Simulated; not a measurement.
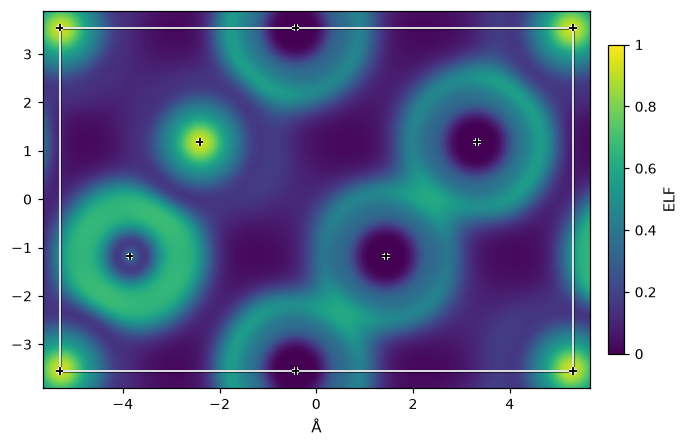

The electron localisation function on a plane through atoms (crosses mark nuclei in the plane).

All numbers below come from DFT, r2SCAN+rVV10, plane waves, PAW.

Candidates:
A. Ag2PtN2, a = 3.78 Å, b = 3.78 Å, c = 10.68 Å, α = 90.00°, β = 90.00°, γ = 90.00°. Space group I4/mmm; a cell that goes back to a database of computed crystals (as listed there, or changed since), not necessarily the ambient phase; started from the K2NiO2-139 prototype, which need not be the ambient phase.
B. Cd2Sb3As, a = 4.10 Å, b = 4.10 Å, c = 10.61 Å, α = 90.00°, β = 90.00°, γ = 120.00°. Space group P-3m1; a cell that goes back to a database of computed crystals (as listed there, or changed since), not necessarily the ambient phase; started from the Eu2H3Cl-164 prototype, which need not be the ambient phase.

### Which candidate gave the map?

Candidate B: Cd2Sb3As on the (110) plane of the conventional cell, which holds Cd, Sb and As. Cd–As (2.77 Å): the ELF is about 0.35 at the midpoint and 0.15 at its lowest between the atoms. Sb–Sb (3.02 Å): the ELF peaks at about 0.60 between the atoms.

Run times: of two timed runs behind this (r2SCAN+rVV10 single point; inputs of 5 to 6 atoms), the shorter needed 31 s of wall time and the longer 53 s, on 2 threads of Arm Neoverse V2. The hosts were shared, so the times are rough. The program was a development build.
